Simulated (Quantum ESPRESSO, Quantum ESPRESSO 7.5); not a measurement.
## Hf2CO2 MXene, 1 layer against a metal electrode: a series in the charge of the slab

Aim: how the results for Hf2CO2 MXene, 1 layer against a metal electrode change with the charge of the slab.

Program: Quantum ESPRESSO 7.5. Level of theory: plane-wave DFT, PBE, GBRV ultrasoft pseudopotentials (geometry by pw.x at PBE-D3(BJ), GBRV ultrasoft). Results are calculated unless marked as measured.

### 1. Set-up

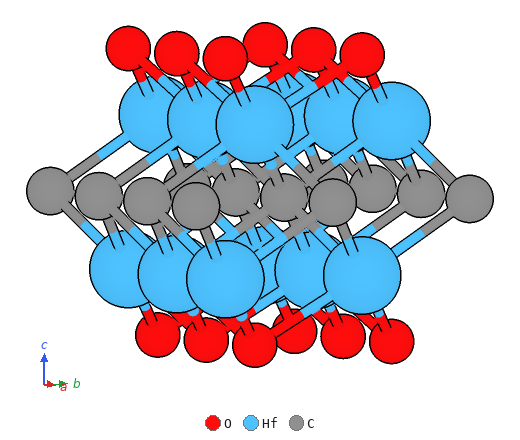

The cell as given, from the side, with the c axis up (oxygen red, hafnium blue, carbon grey). 3×2×1 cells are drawn. Some periodic images of atoms are drawn too.

The cell holds 5 atoms: 2 O, 2 Hf and 1 C. Its edges and angles: a = 3.289 Å, b = 3.289 Å, c = 20.953 Å, α = 90.0°, β = 90.0°, γ = 120.0°. It derives from Hf2CO2. Vacuum lies along c.

Set-up: The slab is relaxed neutral under PBE-D3(BJ), then held. ESM with bc3: vacuum below and a metal electrode about 6 Å above the top atoms. Fermi-Dirac smearing of 0.004 Ry and a dense mesh. Charges are set per cell from the starting area.

Members 2, 3, 4.5, 6, 7 and 8 took the same steps and show in the table alone.

### 2. Relaxing cell and ions of the reference

What the set-up leaves free in this member is relaxed.

ref.relax.in

```
&control
  prefix = 'ref.relax'
  outdir = './out'
  pseudo_dir = './pseudo'
  nstep = 80
  forc_conv_thr = 0.0004
  calculation = 'vc-relax'
  etot_conv_thr = 1e-06
/
&system
  ibrav = 0
  nat = 5
  ntyp = 3
  ecutwfc = 50
  ecutrho = 250
  vdw_corr = 'grimme-d3'
  dftd3_version = 4
  occupations = 'smearing'
  smearing = 'fd'
  degauss = 0.004
/
&electrons
  conv_thr = 1e-09
  mixing_beta = 0.4
  electron_maxstep = 120
  mixing_mode = 'plain'
/
&ions
/
&cell
  cell_dofree = '2Dxy'
  press_conv_thr = 0.3
/
ATOMIC_SPECIES
  O   15.9990  o_pbe_v1.2.uspp.F.UPF
  Hf  178.4900  hf_pbe_v1.uspp.F.UPF
  C   12.0110  c_pbe_v1.2.uspp.F.UPF
CELL_PARAMETERS angstrom
  3.28900000000000 0.00000000000000 0.00000000000000
  -1.64450000000000 2.84835755304702 0.00000000000000
  0.00000000000000 0.00000000000000 20.95294679561928
ATOMIC_POSITIONS crystal
  O   0.333333333300 0.666666666700 0.381807870656
  Hf  0.666666666700 0.333333333300 0.438063519821
  C   0.000000000000 0.000000000000 0.500000000000
  Hf  0.333333333300 0.666666666700 0.561936480179
  O   0.666666666700 0.333333333300 0.618192129344
K_POINTS automatic
  12 12 1 0 0 0
```

Launch:

```sh
$ OMP_NUM_THREADS=1 mpirun -n 4 pw.x -nk 4 -in ref.relax.in > ref.relax.out
```

What it wrote:

```text
Program PWSCF v.7.5 starts
[citation notice left out]

     Parallel version (MPI & OpenMP), running on       4 processor cores
     Number of MPI processes:                 4
     Threads/MPI process:                     1

     MPI processes distributed on     1 nodes
[...]
Current dimensions of program PWSCF are:
     Max number of different atomic species (ntypx) = 10
     Max number of k-points (npk) =  40000
     Max angular momentum in pseudopotentials (lmaxx) =  4
     Message from routine setup:
     using ibrav=0 with symmetry is DISCOURAGED, use correct ibrav instead

     K-points division:     npool     =       4
     Subspace diagonalization in iterative solution of the eigenvalue problem:
     a serial algorithm will be used

     G-vector sticks info
     --------------------
     sticks:   dense  smooth     PW     G-vecs:    dense   smooth      PW
     Sum         673     517    163                88531    62975   10447

     Using Slab Decomposition

     bravais-lattice index     =            0
     lattice parameter (alat)  =       6.2153  a.u.
     unit-cell volume          =    1324.6468 (a.u.)^3
     number of atoms/cell      =            5
     number of atomic types    =            3
     number of electrons       =        40.00
     number of Kohn-Sham states=           24
     kinetic-energy cutoff     =      50.0000  Ry
     charge density cutoff     =     250.0000  Ry
     scf convergence threshold =      1.0E-09
     mixing beta               =       0.4000
     number of iterations used =            8  plain     mixing
     energy convergence thresh.=      1.0E-06
     force convergence thresh. =      4.0E-04
     press convergence thresh. =      3.0E-01
     Exchange-correlation= SLA  PW   PBE  PBE
                           (   1   4   3   4   0   0   0)
     nstep                     =           80

     celldm(1)=   6.215309  celldm(2)=   0.000000  celldm(3)=   0.000000
     celldm(4)=   0.000000  celldm(5)=   0.000000  celldm(6)=   0.000000

     crystal axes: (cart. coord. in units of alat)
               a(1) = (   1.000000   0.000000   0.000000 )
               a(2) = (  -0.500000   0.866025   0.000000 )
               a(3) = (   0.000000   0.000000   6.370613 )

     reciprocal axes: (cart. coord. in units 2 pi/alat)
               b(1) = (  1.000000  0.577350 -0.000000 )
               b(2) = (  0.000000  1.154701  0.000000 )
               b(3) = (  0.000000 -0.000000  0.156971 )

     PseudoPot. # 1 for O  read from file:
     ./pseudo/o_pbe_v1.2.uspp.F.UPF
     Pseudo is Ultrasoft + core correction, Zval =  6.0
     Generated by new atomic code, or converted to UPF format
     Using radial grid of  737 points,  5 beta functions with:
                l(1) =   0
                l(2) =   0
                l(3) =   1
                l(4) =   1
                l(5) =   2
     Q(r) pseudized with  8 coefficients,  rinner =    0.900   0.900   0.900
                                                       0.900   0.900

     PseudoPot. # 2 for Hf read from file:
     ./pseudo/hf_pbe_v1.uspp.F.UPF
     Pseudo is Ultrasoft + core correction, Zval = 12.0
     Generated by new atomic code, or converted to UPF format
     Using radial grid of  921 points,  8 beta functions with:
                l(1) =   0
                l(2) =   0
                l(3) =   0
                l(4) =   1
                l(5) =   1
                l(6) =   2
                l(7) =   2
                l(8) =   3
     Q(r) pseudized with  6 coefficients,  rinner =    1.200   1.200   1.200
                                                       1.200   1.200   1.200
                                                       1.200

     PseudoPot. # 3 for C  read from file:
     ./pseudo/c_pbe_v1.2.uspp.F.UPF
     Pseudo is Ultrasoft + core correction, Zval =  4.0
     Generated by new atomic code, or converted to UPF format
     Using radial grid of  721 points,  4 beta functions with:
                l(1) =   0
                l(2) =   0
                l(3) =   1
                l(4) =   1
     Q(r) pseudized with  8 coefficients,  rinner =    1.100   1.100   1.100

     atomic species   valence    mass     pseudopotential
     O                 6.00    15.99900     O ( 1.00)
     Hf               12.00   178.49000     Hf( 1.00)
     C                 4.00    12.01100     C ( 1.00)

     12 Sym. Ops., with inversion, found

   Cartesian axes

     site n.     atom                  positions (alat units)
         1        O      tau(   1) = (  -0.0000000   0.5773503   2.4323503  )
         2        Hf     tau(   2) = (   0.5000000   0.2886751   2.7907332  )
         3        C      tau(   3) = (   0.0000000   0.0000000   3.1853066  )
         4        Hf     tau(   4) = (  -0.0000000   0.5773503   3.5798800  )
         5        O      tau(   5) = (   0.5000000   0.2886751   3.9382629  )

     --------------------------------------------
     DFT-D3 Dispersion Correction (3-body terms):
     --------------------------------------------
       Reference C6 values for interpolation:

         atom   Coordination number   C6
         C          0.000            98.23
         C          0.987            86.49
         C          1.998            58.72
         C          2.999            51.56
         C          3.984            36.41
         O          0.000            31.01
         O          0.993            25.63
         O          1.989            20.74
         Hf         0.000          2882.48
         Hf         1.925          1560.77
         Hf         3.884           841.95

       Values used:

         atom   Coordination number  R0_AB[au]  C6      C8
         O          2.909            2.345     20.74    418.58
         Hf        13.839            4.011    841.95 170130.07
         C          5.934            2.750     36.41   1053.14
         Hf        13.839            4.011    841.95 170130.07
         O          2.909            2.345     20.74    418.58

         Molecular C6 ( Ry / a.u.^6 ) =      5240.66

     number of k points=    19  Fermi-Dirac smearing, width (Ry)=  0.0040
                       cart. coord. in units 2pi/alat
        k(    1) = (   0.0000000   0.0000000   0.0000000), wk =   0.0138889
        k(    2) = (   0.0000000   0.0962250   0.0000000), wk =   0.0833333
        k(    3) = (   0.0000000   0.1924501   0.0000000), wk =   0.0833333
        k(    4) = (   0.0000000   0.2886751   0.0000000), wk =   0.0833333
        k(    5) = (   0.0000000   0.3849002   0.0000000), wk =   0.0833333
[...]
one-electron contribution =   -2088.44436674 Ry
     hartree contribution      =    1047.13366341 Ry
     xc contribution           =    -169.84688100 Ry
     ewald contribution        =     816.58277296 Ry
     DFT-D3 Dispersion         =      -0.06661178 Ry

     convergence has been achieved in  10 iterations

     negative rho (up, down):  2.338E-01 0.000E+00

     Forces acting on atoms (cartesian axes, Ry/au):

     atom    1 type  1   force =     0.00000000    0.00000000    0.01314507
     atom    2 type  2   force =    -0.00000000   -0.00000000    0.02099344
     atom    3 type  3   force =    -0.00000000    0.00000000    0.00000000
     atom    4 type  2   force =    -0.00000000    0.00000000   -0.02099344
     atom    5 type  1   force =    -0.00000000   -0.00000000   -0.01314507

     Total force =     0.035029     Total SCF correction =     0.000118

     Computing stress (Cartesian axis) and pressure

     negative rho (up, down):  2.338E-01 0.000E+00
          total   stress  (Ry/bohr**3)                   (kbar)     P=      -10.57
  -0.00001981   0.00000000   0.00000000           -2.91        0.00        0.00
   0.00000000  -0.00001981   0.00000000            0.00       -2.91        0.00
   0.00000000   0.00000000  -0.00017596            0.00        0.00      -25.88

     Energy error            =      5.8E-03 Ry
     Gradient error          =      2.1E-02 Ry/Bohr
     Cell gradient error     =      2.9E+00 kbar

     number of scf cycles    =   3
     number of bfgs steps    =   2

     enthalpy           old  =    -394.6355869996 Ry
     enthalpy           new  =    -394.6414244709 Ry

     CASE: enthalpy          _new < enthalpy          _old

     new trust radius        =       0.0202772105 bohr
     new conv_thr            =       0.0000000005 Ry

     new unit-cell volume =   1290.83818 a.u.^3 (   191.28248 Ang^3 )
     density =      3.48102 g/cm^3

CELL_PARAMETERS (angstrom)
   3.246756585   0.000000000   0.000000000
  -1.623378292   2.811773683   0.000000000
   0.000000000   0.000000000  20.952946796

ATOMIC_POSITIONS (crystal)
O                0.3333333333        0.6666666667        0.3872234314
Hf               0.6666666667        0.3333333333        0.4328256826
C                0.0000000000        0.0000000000        0.5000000000
Hf               0.3333333333        0.6666666667        0.5671743174
O                0.6666666667        0.3333333333        0.6127765686

[...]
NEW-OLD atomic charge density approx. for the potential
     New effective cutoffs (rho, wfc):  256.52   51.31

     Check: negative core charge=   -0.000006

     negative rho (up, down):  2.334E-01 0.000E+00

     total cpu time spent up to now is       97.1 secs

     per-process dynamical memory:   148.0 Mb

[...]
!    total energy              =    -394.64250249 Ry
[...]
Total force =     0.027601     Total SCF correction =     0.000060
[...]
number of bfgs steps    =   3
[...]
new trust radius        =       0.0223049315 bohr
[...]
!    total energy              =    -394.64338939 Ry
[...]
Total force =     0.018837     Total SCF correction =     0.000051
[...]
number of bfgs steps    =   4
[...]
new trust radius        =       0.0334573973 bohr
[...]
!    total energy              =    -394.64414702 Ry
[...]
Total force =     0.007764     Total SCF correction =     0.000016
[...]
number of bfgs steps    =   5
[...]
new trust radius        =       0.0304557047 bohr
[...]
!    total energy              =    -394.64443017 Ry
[...]
Total force =     0.003993     Total SCF correction =     0.000018
[...]
number of bfgs steps    =   6
[...]
new trust radius        =       0.0097546107 bohr
[...]
!    total energy              =    -394.64451448 Ry
[...]
Total force =     0.003636     Total SCF correction =     0.000001
[...]
number of bfgs steps    =   7
[...]
new trust radius        =       0.0107300718 bohr
[...]
Self-consistent Calculation

     iteration #  1     ecut=    50.00 Ry     beta= 0.40
     Davidson diagonalization with overlap
     ethr =  1.00E-06,  avg # of iterations =  3.0

     Threshold (ethr) on eigenvalues was too large:
     Diagonalizing with lowered threshold

     Davidson diagonalization with overlap
     ethr =  2.41E-08,  avg # of iterations =  4.5

     negative rho (up, down):  2.278E-01 0.000E+00

     total cpu time spent up to now is      238.0 secs

     total energy              =    -394.64457522 Ry
     estimated scf accuracy    <       0.00000953 Ry

[...]
iteration #  9     ecut=    50.00 Ry     beta= 0.40
[...]
negative rho (up, down):  2.278E-01 0.000E+00

[...]
End of self-consistent calculation

          k = 0.0000 0.0000 0.0000 (  7787 PWs)   bands (ev):

   -61.1042 -61.0877 -30.0794 -29.7907 -29.5800 -29.5800 -29.5528 -29.5528
   -18.0143 -17.9126  -9.7207  -5.0718  -4.4137  -4.4137  -4.0713  -4.0713
    -3.6882  -0.8439   0.5793   0.5793   2.9099   2.9099   3.2263   4.5962

          k =-0.0000 0.0972 0.0000 (  7816 PWs)   bands (ev):

   -61.1017 -61.0858 -30.0658 -29.7975 -29.6181 -29.6013 -29.5914 -29.5601
   -17.9642 -17.8751  -9.7165  -5.0337  -4.4146  -4.3476  -4.1566  -4.0262
    -3.5639  -0.6836  -0.0068   0.3312   2.8293   3.2252   3.3800   4.6248

          k =-0.0000 0.1943 0.0000 (  7846 PWs)   bands (ev):

   -61.0950 -61.0805 -30.0276 -29.8481 -29.7370 -29.6821 -29.6214 -29.5809
   -17.8384 -17.7801  -9.6705  -5.0046  -4.3561  -4.2000  -4.1752  -3.9119
    -3.3328  -1.1034  -0.4586  -0.1118   2.4391   3.8030   3.8071   4.6448

          k =-0.0000 0.2915 0.0000 (  7870 PWs)   bands (ev):

   -61.0857 -61.0734 -29.9866 -29.9714 -29.9072 -29.7066 -29.6608 -29.6104
   -17.6930 -17.6683  -9.5166  -5.0633  -4.2694  -3.9693  -3.9554  -3.7776
    -3.3487  -1.8697  -0.5942  -0.4434   2.1113   4.1714   4.3237   4.9670

          k =-0.0000 0.3887 0.0000 (  7910 PWs)   bands (ev):

   -61.0761 -61.0666 -30.1410 -30.0741 -29.9089 -29.7112 -29.6990 -29.6405
   -17.5806 -17.5739  -9.2279  -5.1415  -4.4746  -3.8241  -3.6600  -3.6580
    -3.4218  -2.0903  -0.8683  -0.5768   1.8511   4.2774   4.8948   5.1520

          k =-0.0000 0.4858 0.0000 (  7928 PWs)   bands (ev):

   -61.0687 -61.0620 -30.2566 -30.1890 -29.8569 -29.7265 -29.7179 -29.6627
   -17.5276 -17.5064  -8.8820  -5.4520  -4.7359  -3.7752  -3.5680  -3.3871
    -3.1930  -2.3170  -0.9362  -0.5710   1.6657   4.2263   5.3351   5.4813

[...]
the Fermi energy is     1.0669 ev

!    total energy              =    -394.64457642 Ry
     estimated scf accuracy    <          1.3E-12 Ry
     smearing contrib. (-TS)   =      -0.00000032 Ry
     internal energy E=F+TS    =    -394.64457610 Ry

     The total energy is F=E-TS. E is the sum of the following terms:
     one-electron contribution =   -2121.23335733 Ry
     hartree contribution      =    1063.59932656 Ry
     xc contribution           =    -169.91850713 Ry
     ewald contribution        =     832.97508765 Ry
     DFT-D3 Dispersion         =      -0.06712584 Ry

     convergence has been achieved in   9 iterations

     negative rho (up, down):  2.278E-01 0.000E+00

     Forces acting on atoms (cartesian axes, Ry/au):

     atom    1 type  1   force =     0.00000000    0.00000000   -0.00009774
     atom    2 type  2   force =    -0.00000000    0.00000000   -0.00111833
     atom    3 type  3   force =    -0.00000000    0.00000000    0.00000000
     atom    4 type  2   force =     0.00000000    0.
```

Run time: 5.9 min. Hardware: 4 MPI ranks of Arm Neoverse V1, shared host; peak memory 1.2 GiB.

The steps of the relaxation:

```
step  energy less that of the first step (eV)  largest force (eV/Å)  volume (Å³)
   1                                   0.0000                4.5969       196.29
   2                                  -0.8669                1.2595       193.63
   3                                  -0.9463                0.5398       191.66
   4                                  -0.9610                0.4247       191.28
   5                                  -0.9730                0.2704       191.11
   6                                  -0.9833                0.1216       191.14
   7                                  -0.9872                0.0611       191.53
   8                                  -0.9883                0.0647       191.95
   9                                  -0.9892                0.0288       192.52
  10                                  -0.9893                0.0039       192.70
  11                                  -0.9893                0.0005       192.71
  12                                  -0.9897                0.0052       192.71
```

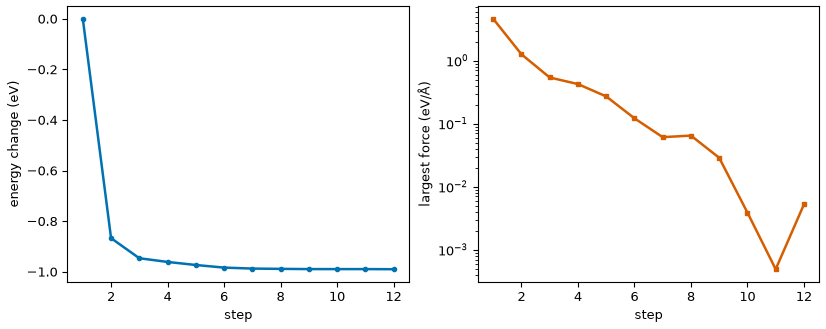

Energy and largest force along the relaxation.

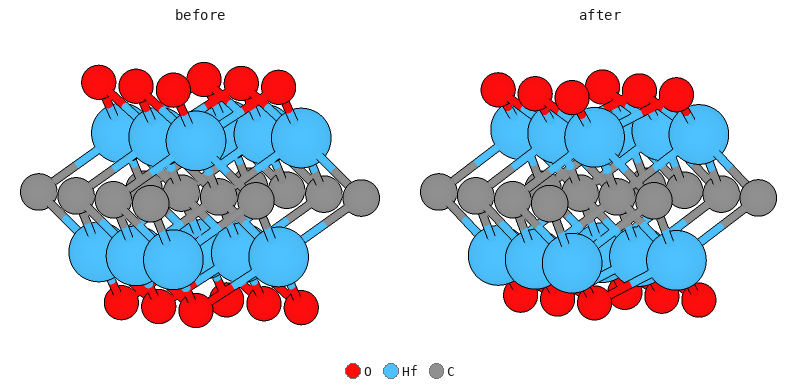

Before and after, at one scale.

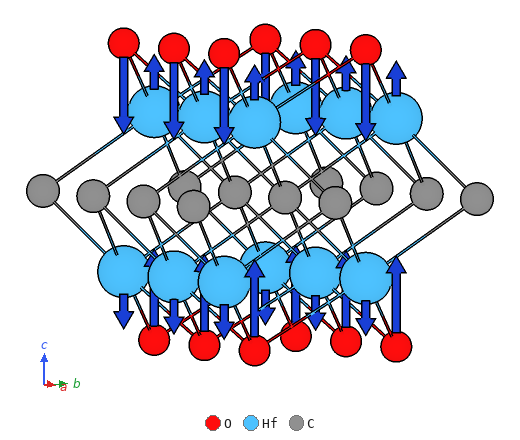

Displacements in the relaxation, exaggerated, measured against the changing cell; the longest in the cell stands for 0.17 Å. 3×2×1 cells are drawn. Some periodic images of atoms are drawn too.

```
cell as run  before  after  change
      a (Å)   3.289  3.259  -0.9 %
      b (Å)   3.289  3.259  -0.9 %
```

The atoms that moved most (Å, along periodic axes as changes of fractional coordinates times the final cell, across vacuum about the mean position):

```
atom     dx     dy      dz  length
  O5  0.000  0.000  -0.167   0.167
  O1  0.000  0.000   0.167   0.167
 Hf2  0.000  0.000  -0.078   0.078
 Hf4  0.000  0.000   0.078   0.078
```

 The last row is no step: it is a fresh SCF in the final cell with a new plane-wave basis, -0 meV from the row before.

Numbers from this step:

```
free energy  : -5369.4135 eV
Fermi energy : 1.071 eV
```

[end of part 1 of 3]

[Logs are printed without paths, hosts, clocks, repeated set-up lines and the standing remarks that a program may print on its own settings, such as how far it seeks lower states.]

[Hosts, paths, dates, database ids (printed as entryN), source tags and the programs' standing remarks are cut or masked in the printed files.]

[Maps of the electrostatic potential energy from the unnamed code leave out the sawtooth potential of an applied field or a dipole correction, so their vacuum need not be flat; planar profiles and work functions include it.]
